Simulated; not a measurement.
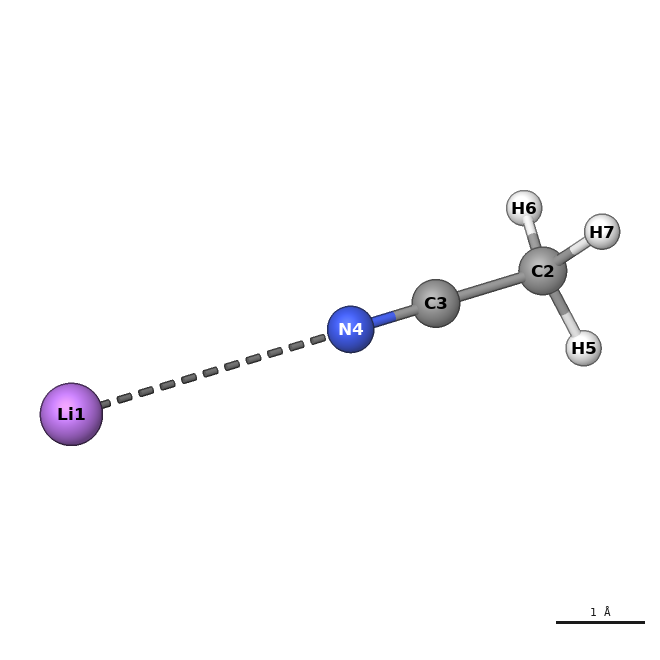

Two molecules or ions; the broken line marks their closest contact (measured against van der Waals radii). Charge +1, singlet. Geometry: a pair of rigid molecules at a changed separation. Program: an electronic-structure code.

Which two species are they?

Li and C2H3N (`CC#N.[Li+]`).

How long is the contact?

Li1···N4 is 3.76 Å.

Give the counterpoise-corrected interaction energy (kcal/mol, monomers kept as in the pair) with RHF-CCSD(T) (frozen core)/def2-TZVPPD; ωB97M-V/def2-TZVPPD.

```
                                level  interaction energy (kcal/mol)
RHF-CCSD(T) (frozen core)/def2-TZVPPD                          −15.0
                  ωB97M-V/def2-TZVPPD                          −15.4
```

Run times: 6 timed runs behind this took 3.1 to 34 s of wall time each (median 7.8 s), on 2 threads of Arm Neoverse V2. The hosts were shared with other jobs. The program was a development build.
